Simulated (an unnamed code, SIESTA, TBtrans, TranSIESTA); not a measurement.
# Green-function transport: two Cu(111) faces with their outer planes 4.4 Å apart, part 3 of 5

Aim: how much does the transmission of two Cu(111) faces with their outer planes 4.4 Å apart hang on the level of theory? The current runs along the third cell vector; the first and last atoms are layers of the leads.

SIESTA 5.4.2, TranSIESTA 5.4.2, TBtrans 5.4.2 and the unnamed code; PBE, numerical atomic orbitals (DZP), PseudoDojo norm-conserving files converted to PSML; other levels are named step by step (the session's first sound run).

So far, conductance (G₀): step 4 (transmission at zero bias, case PBE, DZP) 0.113. Also open channels of the lead: step 4 0.802.

In doubt: a PseudoDojo file used here is known to give poor structures and forces (steps 6, 7, 8), which bears on pressures, cells, forces and phonons.

**5. The same cell by plane waves**

This step: PBE, plane waves with PAW; transmission by layers (unnamed code).

Plane waves have no basis tied to the atoms, so this run checks the orbital bases from outside. It uses PAW potentials and a periodic cell whose end atoms stand for the leads. Level: PBE, plane waves with PAW; transmission by layers.

The input, input.yaml:

```yaml
crystal:
  lattice:
    - [2.5738686835, 0.0, 0.0]
    - [1.2869343418, 2.2290356659, 0.0]
    - [0.0, 0.0, 27.5171047784]
  atoms:
    - { symbol: Cu, position: [0.0, 0.0, 0.0381863389] }
    - { symbol: Cu, position: [0.333333333, 0.333333333, 0.1145590168] }
    - { symbol: Cu, position: [0.666666667, 0.666666667, 0.1909316947] }
    - { symbol: Cu, position: [0.0, 0.0, 0.2673043726] }
    - { symbol: Cu, position: [0.333333333, 0.333333333, 0.3436770505] }
    - { symbol: Cu, position: [0.666666667, 0.666666667, 0.4200497284] }
    - { symbol: Cu, position: [0.0, 0.0, 0.5799502716] }
    - { symbol: Cu, position: [0.333333333, 0.333333333, 0.6563229495] }
    - { symbol: Cu, position: [0.666666667, 0.666666667, 0.7326956274] }
    - { symbol: Cu, position: [0.0, 0.0, 0.8090683053] }
    - { symbol: Cu, position: [0.333333333, 0.333333333, 0.8854409832] }
    - { symbol: Cu, position: [0.666666667, 0.666666667, 0.9618136611] }
kpoints:
  mp_grid: { grid: [10, 10, 1] }
hamiltonian:
  xc: pbe
scf:
  occupations: { method: fermi_dirac, width: 0.05 }
output:
  transmission: { leads: [[0, 3]], e_range: [-1.0, 1.0], de: 0.04, kmesh: [20, 20] }
  write_potential: true
  write_density: true
  volumetric_format: npy
```

Run with:

```
$ dft run input.yaml --threads 4 --pin off --max-ram 8192MiB --backend cpu --events-out ev --progress --plain --runs-dir out
```

Numbers of over 12 decimals in the logs are rounded to 6 here.

What it wrote:

```text
Engine: dft, aarch64-unknown-linux-gnu
Pseudopotentials: kind: paw
Pseudopotential: Cu, paw, valence charge 19, recommended cutoff 420 eV (normal), Cu.paw
Functional definition: PBE
  parameter kappa = 0.804
  parameter beta = 0.066725
  exchange = pbe_x(kappa = kappa, mu = beta*pi^2/3)
  correlation = pbe_c(beta = beta)
Crystal: 12 atoms, lattice volume = 157.872 Å³
Basis set: ecut = 420 eV, 3157 PW (Γ)
Bands: 137, of which v1, the nominal top of the filled ones, is band 114 counted from 1 (113 counted from 0)
Symmetry: 12 space group operations
Space group: P-3m1 (ITA 164), of the structure as read, at distance tolerance 5.4e-5 Å
k-points: 14 of 100
Non-local potential: Cu, projectors of the file, l = 0: 3, l = 1: 2, l = 2: 3, l = 3: 1
PAW form: soft (Blöchl's): semilocal exchange-correlation on the pseudo side does not see the compensation charge
PAW one-centre angular grid: Cu, 590 points (default); XC on 64 Gauss nodes
Initial density: superposition of atomic densities (neutral atoms: chi_scale 0, normalization atom), corrected by the library's trained network
Initial wavefunctions: pseudopotential atomic-orbital guess
Functional: x = pbe(κ = 0.804, μ = 0.219515), c = pbe(β = 0.066725)
SCF iter   1: F=—  HF=-79501.137585 eV  |F-HF|=—  |Δ(HF+E_count)|=         —  Δρ=2.10e-3  dr2=6.72e-2  ethr=1.77e-3  ⟨swp⟩=5.1  Hψ=6006  notcnv=0  defer=97
preconditioner: auto → LDOS  [metal: Δε(μ)=0.043 eV  Ē_g=9.998 eV  σ=0.050 eV  W_gap=0.21  n_scr=54 (ndim 8)  ℏωp=34.0 eV  f_vac=0.075  D(μ)=4.16/eV (n_scr^D=18)  β→1.0]
SCF iter   2: F=—  HF=-79501.138163 eV  |F-HF|=—  |Δ(HF+E_count)|=   5.77e-4  Δρ=3.54e-3  dr2=2.41e-2  ethr=2.95e-5  ⟨swp⟩=2.0  Hψ=3137  notcnv=0  defer=191
SCF iter   3: F=—  HF=-79501.133879 eV  |F-HF|=—  |Δ(HF+E_count)|=   4.28e-3  Δρ=1.16e-3  dr2=2.59e-3  ethr=1.06e-5  ⟨swp⟩=2.0  Hψ=2662  notcnv=0  defer=191
SCF iter   4: F=—  HF=-79501.133661 eV  |F-HF|=—  |Δ(HF+E_count)|=   2.17e-4  Δρ=4.89e-4  dr2=4.67e-4  ethr=1.14e-6  ⟨swp⟩=2.1  Hψ=2696  notcnv=0  defer=191
SCF iter   5: F=—  HF=-79501.133639 eV  |F-HF|=—  |Δ(HF+E_count)|=   2.18e-5  Δρ=1.72e-4  dr2=5.22e-5  ethr=2.05e-7  ⟨swp⟩=2.1  Hψ=2446  notcnv=0  defer=191
SCF iter   6: F=—  HF=-79501.133658 eV  |F-HF|=—  |Δ(HF+E_count)|=   1.82e-5  Δρ=5.39e-5  dr2=1.06e-5  ethr=2.29e-8  ⟨swp⟩=2.1  Hψ=2694  notcnv=0  defer=191
SCF iter   7: F=—  HF=-79501.133659 eV  |F-HF|=—  |Δ(HF+E_count)|=   1.16e-6  Δρ=3.04e-5  dr2=2.65e-6  ethr=4.63e-9  ⟨swp⟩=2.0  Hψ=2615  notcnv=0  defer=191
SCF iter   8: F=—  HF=-79501.133659 eV  |F-HF|=—  |Δ(HF+E_count)|=   9.71e-8  Δρ=2.28e-5  dr2=1.61e-6  ethr=1.16e-9  ⟨swp⟩=2.1  Hψ=2553  notcnv=0  defer=191
SCF iter   9: F=—  HF=-79501.133659 eV  |F-HF|=—  |Δ(HF+E_count)|=   4.42e-8  Δρ=6.11e-6  dr2=1.02e-7  ethr=7.08e-10  ⟨swp⟩=1.3  Hψ=1787  notcnv=0  defer=191
SCF iter  10: F=-79501.133659 eV  HF=-79501.133659 eV  |F-HF|=1.35e-8  |Δ(HF+E_count)|=   5.06e-9  Δρ=2.71e-6  dr2=1.54e-8  ethr=4.39e-11  ⟨swp⟩=8.9  Hψ=6688  notcnv=0
SCF 1 converged in 10 iterations: F = -79501.133659 eV  dr2 = 1.54e-8
  greatest PAW one-centre occupation: 1.000 electrons in one spin orbital (limit 2), on the Cu atom at site 6 (counted from 0), in its partial waves of l = 0
transmission: 154 of 1540 steps passed
transmission: 309 of 1540 steps passed
[...]
transmission: 1540 of 1540 steps passed
SCF converged after 10 iterations
Free energy (F): -79501.133659 eV
Harris-Foulkes:  -79501.133659 eV  (|F-HF|=1.35e-8)
Internal energy: -79501.097757 eV  (E = F + TS)
E sigma→0 (E₀):  -79501.115708 eV
Entropy (-TS):   -0.035902 eV (-2.992 meV/atom)
Fermi energy:    14.580501 eV
--- Per-component energies (eV) ---
  E_band       = -4781.703605
  E_kinetic    = 3594.958626
  E_local      = -76942.996806  (includes V_loc(G=0)·N_el)
  E_nonlocal   = 4685.271055
  E_hartree    = 35348.920175
  E_xc         = -1070.403325
  E_vxc        = -1380.968239  (∫ρ·V_xc dr)
  E_paw        = -19961.884698  (= ΣΔE_a)
  E_vpaw       = -5435.825051  (= ΣTr[D̂ρ^β])
  E_aug_tail   = 0.003054  (compensation charges beyond the density's cutoff)
  E_ewald      = -25154.965837
  E_smearing   = -0.035902  (= −TS)
  E_closure    = -0.000000  (closes the sum)
  Σ components = -79501.133659   (vs F -79501.133659, Δ=0.00e0)
--- Band table (eV; the first three rows and the last of 14) ---
  k-point 0: bands = [... 110 lower, 12.8742, 12.8742, 12.9322, 12.9527, 12.9527, 13.0117, 13.0117, 13.0315, ... 19 higher]
  k-point 1: bands = [... 110 lower, 12.8140, 12.8792, 12.9357, 12.9582, 13.0185, 13.0396, 13.1746, 13.6205, ... 19 higher]
  k-point 2: bands = [... 110 lower, 12.8871, 12.9702, 13.0335, 13.0589, 13.1016, 13.4115, 13.8333, 14.5628, ... 19 higher]
  k-point 13: bands = [... 110 lower, 16.4369, 16.7016, 17.0368, 17.5183, 17.9703, 18.5191, 18.7777, 18.9821, ... 19 higher]
--- Transmission ---
  basis      : 55 plane waves across, 35 finite elements along
  points     : 44, standing for a mesh of 20 x 20
  energies   : 51 from -1.000000 to 1.000000 eV about the Fermi level, 0.040000 eV apart; the leads are filled to 0.000000 eV, and channels, transmission and decay are at 0.000000 eV
  crystal 0  : Cu3, at the sites [0, 3], period 6.3047 Å, over 25.22 Å; its Hamiltonian steps by up to 1001.7 meV: too much for a lead, lay more layers or, if its atoms are ordered, name the step of that order
    offset         : up to 0.0000 Å between an atom of the period and one for which it stands
    channels       : 8.025000e-1 a spin
    conductance    : none, the energies end too early or step too widely for 300 K: set another output.transmission.e_range or a lower de, or, where they end at an eighth of basis.ecutwfc, a higher one
    slowest decay  : 0.0519 /Å at (0.1000, 0.0500)
  junction   : crystal 0 to crystal 0, 0.70 to 21.91 Å
    transmission   : 1.005851e-1 a spin
    conductance    : none, the energies end too early or step too widely for 300 K: set another output.transmission.e_range or a lower de, or, where they end at an eighth of basis.ecutwfc, a higher one
```

Elapsed: 27 s, on 4 threads of Arm Neoverse V2, shared host; peak memory 0.79 GiB.

Reading the cycles: dr2 is the Hartree energy of the density residual (eV), the measure of convergence; HF is the Harris–Foulkes estimate of the energy, which meets the free energy F at convergence.

This step gave:

```yaml
free_energy: -79501.1337 eV
transmission_at_the_fermi_level: 0.1006
```

One spin. Transmission against energy, zero at the Fermi level:

```tsv
energy (eV)	transmission
-1.000	0.0647
-0.920	0.0679
-0.800	0.0733
-0.720	0.0770
-0.600	0.0840
-0.520	0.0778
-0.400	0.0848
-0.320	0.0870
-0.200	0.0996
-0.120	0.106
-0.080	0.109
0.000	0.101
0.080	0.106
0.120	0.104
0.200	0.100
0.320	0.110
0.400	0.117
0.480	0.124
0.560	0.130
0.600	0.128
0.720	0.112
0.800	0.121
0.880	0.124
1.000	0.123
```

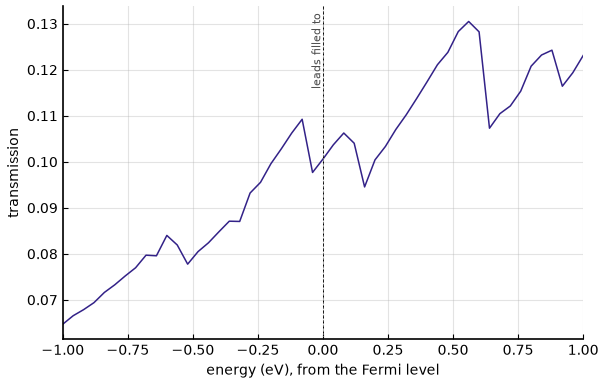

Transmission, plotted against energy.

One spin. The open channels of the lead by energy, zero at the Fermi level:

```tsv
energy (eV)	open channels of the lead
-1.000	0.618
-0.880	0.652
-0.760	0.682
-0.640	0.713
-0.520	0.698
-0.400	0.728
-0.280	0.787
-0.160	0.802
-0.040	0.802
0.000	0.802
0.040	0.802
0.160	0.728
0.280	0.787
0.400	0.818
0.520	0.877
0.640	0.848
0.760	0.818
0.880	0.848
1.000	0.833
```

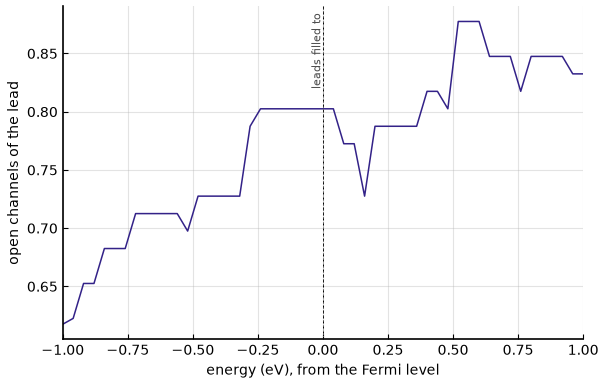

Open channels of the lead, plotted against energy.

The transmission at the Fermi level is 0.101.

At the Fermi level the transmission is 0.101.

**6. The junction at zero bias, case basis SZP**

This step: PBE, numerical atomic orbitals (SZP), PseudoDojo norm-conserving files converted to PSML; open system by non-equilibrium Green functions (TranSIESTA 5.4.2).

Changed here: basis SZP. A smaller basis is cheaper as a rule and a larger one more complete; the conductance shows what that is worth. The electrode was run again at this level first.

The input, DEV.fdf:

```
SystemLabel DEV
NumberOfAtoms 12
NumberOfSpecies 1
%block ChemicalSpeciesLabel
  1 29 Cu
%endblock ChemicalSpeciesLabel
LatticeConstant 1.0 Ang
%block LatticeVectors
  2.573869 0.000000 0.000000
  1.286934 2.229036 0.000000
  0.000000 0.000000 27.517105
%endblock LatticeVectors
AtomicCoordinatesFormat Ang
%block AtomicCoordinatesAndAtomicSpecies
  0.000000 0.000000 1.050777 1
  1.286934 0.743012 3.152332 1
  2.573869 1.486024 5.253887 1
  0.000000 0.000000 7.355442 1
  1.286934 0.743012 9.456997 1
  2.573869 1.486024 11.558552 1
  0.000000 0.000000 15.958552 1
  1.286934 0.743012 18.060107 1
  2.573869 1.486024 20.161662 1
  0.000000 0.000000 22.263217 1
  1.286934 0.743012 24.364772 1
  2.573869 1.486024 26.466327 1
%endblock AtomicCoordinatesAndAtomicSpecies
XC.Functional GGA
XC.Authors PBE
PAO.BasisSize SZP
PAO.EnergyShift 0.01 Ry
PAO.SplitNorm 0.15
Mesh.Cutoff 300 Ry
ElectronicTemperature 300 K
Spin non-polarized
MaxSCFIterations 200
SCF.MustConverge true
SCF.DM.Tolerance 0.002
SCF.H.Tolerance 0.03 eV
TS.SCF.DM.Tolerance 0.0001
TS.SCF.H.Tolerance 2.205e-04 Ry
SCF.Mixer.Method Pulay
SCF.Mixer.Weight 0.05
SCF.Mixer.History 10
WriteMullikenPop 1
%block kgrid.MonkhorstPack
  10 0 0 0.0
  0 10 0 0.0
  0 0 2 0.0
%endblock kgrid.MonkhorstPack
%block TS.Elecs
  Left
  Right
%endblock TS.Elecs
%block TS.Elec.Left
  HS ELEC.TSHS
  DM-init bulk
  chemical-potential Left
  semi-inf-direction -A3
  electrode-position 1
  bulk true
  Eta 0.0001 eV
  Out-of-core true
  tbt.Out-of-core false
%endblock TS.Elec.Left
%block TS.Elec.Right
  HS ELEC.TSHS
  DM-init bulk
  chemical-potential Right
  semi-inf-direction +A3
  electrode-position end -1
  bulk true
  Eta 0.0001 eV
  Out-of-core true
  tbt.Out-of-core false
%endblock TS.Elec.Right
%block TS.ChemPots
  Left
  Right
%endblock TS.ChemPots
%block TS.ChemPot.Left
  mu V/2
  contour.eq
    begin
      C-Left
      T-Left
    end
%endblock TS.ChemPot.Left
%block TS.Contour.C-Left
  part circle
  from -130.0 eV + V/2 to -10 kT + V/2
  points 40
  method g-legendre
%endblock TS.Contour.C-Left
%block TS.Contour.T-Left
  part tail
  from prev to inf
  points 10
  method g-fermi
%endblock TS.Contour.T-Left
%block TS.ChemPot.Right
  mu -V/2
  contour.eq
    begin
      C-Right
      T-Right
    end
%endblock TS.ChemPot.Right
%block TS.Contour.C-Right
  part circle
  from -130.0 eV - V/2 to -10 kT - V/2
  points 40
  method g-legendre
%endblock TS.Contour.C-Right
%block TS.Contour.T-Right
  part tail
  from prev to inf
  points 10
  method g-fermi
%endblock TS.Contour.T-Right
TS.Elecs.Neglect.Principal true
TS.Contours.Eq.Pole 2.5 eV
%block TS.Contours.nEq
  neq
%endblock TS.Contours.nEq
%block TS.Contour.nEq.neq
  part line
  from -|V|/2 - 5 kT to |V|/2 + 5 kT
  delta 0.02 eV
  method mid-rule
%endblock TS.Contour.nEq.neq
Diag.ParallelOverK true
SaveElectrostaticPotential true
DM.UseSaveDM true
SolutionMethod transiesta
TS.Voltage 0 eV
TS.SCF.dQ.Converge false
TS.Contours.nEq.Eta 0.005 eV
```

Run with:

```
$ OMP_NUM_THREADS=1 mpirun -n 4 siesta DEV.fdf > szp.scf0.out
```

What it wrote:

```text
[...]
initatomlists: Number of atoms, orbitals, and projectors:     12   156   216
siesta: k-grid: Number of k-points = 116
ts: Voltage                                         =    0.0000 Volts
Attempting to read DM, EDM from TSDE file... Failed...
Attempting to read DM from file... Failed...
InitMesh: MESH = 24 x 24 x 288 = 165888
[...]
iscf     Eharris(eV)        E_KS(eV)     FreeEng(eV)     dDmax    Ef(eV) dHmax(eV)
[...]
ts-scf:   11   -70610.065910   -70610.262494   -70610.262494  0.001333 -2.809971  0.129369
[...]
ts-scf:   13   -70610.310698   -70610.285541   -70610.285541  0.000218 -2.809971  0.032393
ts-q:   113.614    56.621     0.380    56.621     0.380 -0.479E-02
ts-scf:   14   -70610.298255   -70610.291194   -70610.291194  0.000053 -2.809971  0.001023
[...]
SCF Convergence by DM+H criterion
max |DM_out - DM_in|         :     0.0000530524
max |H_out - H_in|      (eV) :     0.0010226967
     Q(TS) - Q(dev)          :    -0.0047919960
SCF cycle converged after 14 iterations
Total charge                  [Q]  :    227.99521
Excess charge                [dQ]  : -4.79200E-03
siesta:         Total =  -61894.920505
siesta:         Fermi =      -2.809971
Job completed
```

The potential energy less E_F, planar mean oscillates, so the rows of the table below give means over windows of 2.1 Å about each position, cut where the curve ends. Its maxima inside the range that stand out by 2 % of the span (Å: eV): 2.1: 0.279, 4.2: 0.242, 6.3: 0.227, 8.4: 0.269, 10.5: 0.0105, 13.8: 4.58, 17.0: 0.0107, 19.1: 0.269, 21.2: 0.228, 23.3: 0.243, 25.4: 0.279. Its minima: 1.1: -25.2, 3.2: -25.2, 5.3: -25.2, 7.4: -25.1, 9.5: -25.3, 11.6: -25.4, 16.0: -25.4, 18.1: -25.3, 20.2: -25.1, 22.3: -25.2, 24.4: -25.2, 26.5: -25.2.

Electrostatic, planar mean. Potential energy less E_F, planar mean against z; means over each step:

```tsv
z (Å)	potential energy less E_F, planar mean (eV)
1.05	-9.60
3.15	-9.63
5.25	-9.67
7.35	-9.60
9.45	-9.72
11.55	-9.61
13.65	4.01
15.75	-9.31
17.85	-9.74
19.95	-9.60
22.05	-9.67
24.15	-9.63
26.25	-9.60
```

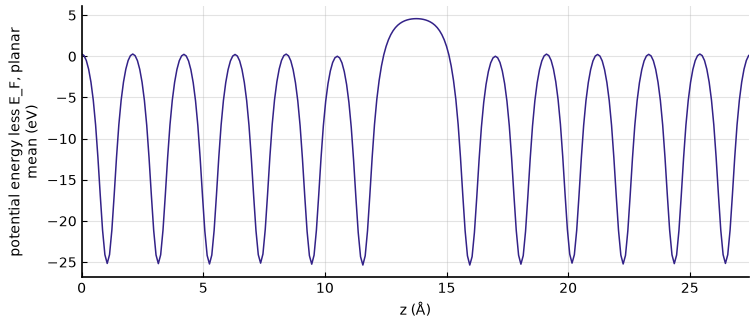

Potential energy less E_F, planar mean against z.

The open region is not held to a fixed charge; it ends 0.0048 electron under neutrality, which is small.

**7. Transmission at zero bias, case basis SZP**

This step: PBE, numerical atomic orbitals (SZP), PseudoDojo norm-conserving files converted to PSML; open system by non-equilibrium Green functions (TBtrans 5.4.2).

The input, TBT.fdf:

```
TS.Voltage 0 eV
%block TBT.k
  20 0 0 0.0
  0 20 0 0.0
  0 0 1 0.0
%endblock TBT.k
%block TBT.Contour.line
  from -1.02 eV to 1.02 eV
  delta 0.04 eV
  method mid-rule
%endblock TBT.Contour.line
TBT.T.Bulk true
TBT.DOS.Gf true
TBT.T.Eig 0
TBT.Elecs.Eta 0.0001 eV
%include DEV.fdf
```

Run with:

```
$ OMP_NUM_THREADS=1 mpirun -n 4 tbtrans TBT.fdf > szp.tbt0.out
```

What it wrote:

```text
[set-up: chosen lines alone; mixer, timer, moment and ruler lines and repeats of a warning are left out throughout]
                           *  WELCOME TO TBtrans  *
reinit: Reading from file TBT.fdf
reinit: System Label: DEV
tbt: Number of transport k-points = 202
tbt: Electronic temperature (reference)             =  300.0000 K
tbt: No applied bias
tbt:           >> Electrodes <<
tbt: >> Left
tbt:   Chemical shift                               =    0.000000 eV
tbt:   Electronic temperature                       =  300.000000 K
[...]
tbt:   Chemical shift                               =    0.000000 eV
tbt:   Electronic temperature                       =  300.000000 K
tbt:   Electrode self-energy imaginary Eta          =  0.1000E-03 eV
ts:              >> TBtrans contour <<
 Left principal cell is perfect!
 Right principal cell is perfect!
Region (6): [A]-device
  [ 4 -- 9 ]
  [ 1 -- 3 ]
  [ 4 -- 6 ]
  [ 10 -- 12 ]
  [ 7 -- 9 ]
Region (3): [TRI] device region
tbt: Estimated file size of DEV.TBT.nc: 6.259 MB
[...]
Currents (ensure entire Fermi function window):
Left -> Right, V [V] / I [A]:  0.00000     V /  0.00000     A
Left -> Right, V [V] / P [W]:  0.00000     V /  0.00000     W
```

One spin. Transmission against energy, zero at the Fermi level:

```tsv
energy (eV)	transmission
-1.000	0.0695
-0.920	0.0732
-0.800	0.0784
-0.720	0.0829
-0.600	0.0903
-0.520	0.0956
-0.480	0.0977
-0.400	0.0908
-0.320	0.0963
-0.200	0.106
-0.120	0.112
-0.040	0.119
0.000	0.117
0.120	0.117
0.160	0.119
0.200	0.108
0.320	0.118
0.400	0.125
0.480	0.132
0.600	0.142
0.720	0.122
0.800	0.129
0.880	0.136
0.920	0.137
1.000	0.132
```

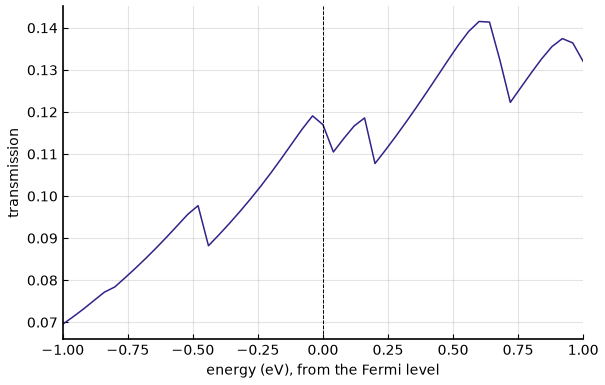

Transmission against energy.

The conductance is 0.116 G0, 2.6 % over that of the case PBE, DZP. Per area that is a resistance of 0.00641 Ω µm², or 5.49 fΩ m² once the contact resistance of the lead's 0.8022 channels (thermal mean) is taken off.

**8. The junction at zero bias, case periodic cell**

This step: PBE, numerical atomic orbitals (DZP), PseudoDojo norm-conserving files converted to PSML; periodic run of the junction (SIESTA 5.4.2).

Changed here: periodic cell. A periodic run needs no contour and no self-energies in its cycle; at zero bias it agrees with the open one where the leads screen well.

Edit DEV.fdf of step 6 so:

```diff
@@ -29,3 +29,3 @@
 XC.Authors PBE
-PAO.BasisSize SZP
+PAO.BasisSize DZP
 PAO.EnergyShift 0.01 Ry
@@ -37,6 +37,4 @@
 SCF.MustConverge true
-SCF.DM.Tolerance 0.002
-SCF.H.Tolerance 0.03 eV
-TS.SCF.DM.Tolerance 0.0001
-TS.SCF.H.Tolerance 2.205e-04 Ry
+SCF.DM.Tolerance 0.0001
+SCF.H.Tolerance 0.001 eV
 SCF.Mixer.Method Pulay
@@ -134,5 +132,3 @@
 DM.UseSaveDM true
-SolutionMethod transiesta
-TS.Voltage 0 eV
-TS.SCF.dQ.Converge false
-TS.Contours.nEq.Eta 0.005 eV
+SolutionMethod diagon
+TS.HS.Save true
```

Run with:

```
$ OMP_NUM_THREADS=1 mpirun -n 4 siesta DEV.fdf > periodic.scf0.out
```

What it wrote:

```text
[...]
initatomlists: Number of atoms, orbitals, and projectors:     12   228   216
siesta: k-grid: Number of k-points = 116
Attempting to read DM from file... Failed...
InitMesh: MESH = 24 x 24 x 288 = 165888
[...]
iscf     Eharris(eV)        E_KS(eV)     FreeEng(eV)     dDmax    Ef(eV) dHmax(eV)
[...]
scf:   25   -61898.684757   -61898.684750   -61898.693873  0.000494 -1.279088  0.002284
   scf:   26   -61898.684752   -61898.684751   -61898.693873  0.000071 -1.279344  0.001439
   scf:   27   -61898.684753   -61898.684752   -61898.693874  0.000138 -1.279940  0.000988
   scf:   28   -61898.684753   -61898.684753   -61898.693874  0.000039 -1.280077  0.000755
[...]
SCF Convergence by DM+H criterion
max |DM_out - DM_in|         :     0.0000385043
max |H_out - H_in|      (eV) :     0.0007551131
SCF cycle converged after 28 iterations
siesta:         Total =  -61898.684753
siesta:         Fermi =      -1.280077
Job completed
```

The potential energy less E_F, planar mean oscillates, so the rows of the table below give means over windows of 2.1 Å about each position, cut where the curve ends. Its maxima inside the range that stand out by 2 % of the span (Å: eV): 2.1: 0.0596, 4.2: 0.0777, 6.3: 0.110, 8.4: 0.118, 10.5: -0.0363, 13.8: 4.72, 17.0: -0.0365, 19.1: 0.118, 21.2: 0.110, 23.3: 0.0775, 25.4: 0.0595. Its minima: 1.1: -25.3, 3.2: -25.3, 5.3: -25.3, 7.4: -25.2, 9.5: -25.3, 11.6: -25.4, 16.0: -25.4, 18.1: -25.3, 20.2: -25.2, 22.3: -25.3, 24.4: -25.3, 26.5: -25.3.

Electrostatic, planar mean. Potential energy less E_F, planar mean against z; means over each step:

```tsv
z (Å)	potential energy less E_F, planar mean (eV)
1.05	-9.77
3.15	-9.78
5.25	-9.78
7.35	-9.71
9.45	-9.83
11.55	-9.67
13.65	4.10
15.75	-9.36
17.85	-9.84
19.95	-9.71
22.05	-9.78
24.15	-9.78
26.25	-9.77
```

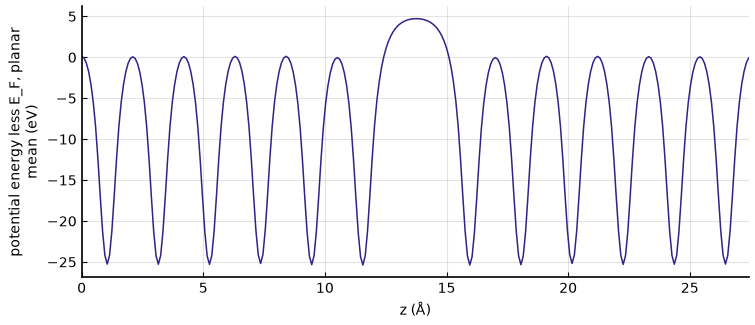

Potential energy less E_F, planar mean, plotted against z.

Counted from each run's Fermi level, the end layer's on-site energies lie 0.0011 eV from those of the bulk electrode, a small step on average.

(Continued in part 4 of 5.)

[Logs are printed without paths, hosts, clocks, repeated set-up lines and the standing remarks that a program may print on its own settings, such as how far it seeks lower states.]

[Hosts, paths, dates, database ids (printed as entryN), source tags and the programs' standing remarks are cut or masked in the printed files.]

[The hand estimate by Mott's formula is printed only where it lies within 25 % of the full integral.]
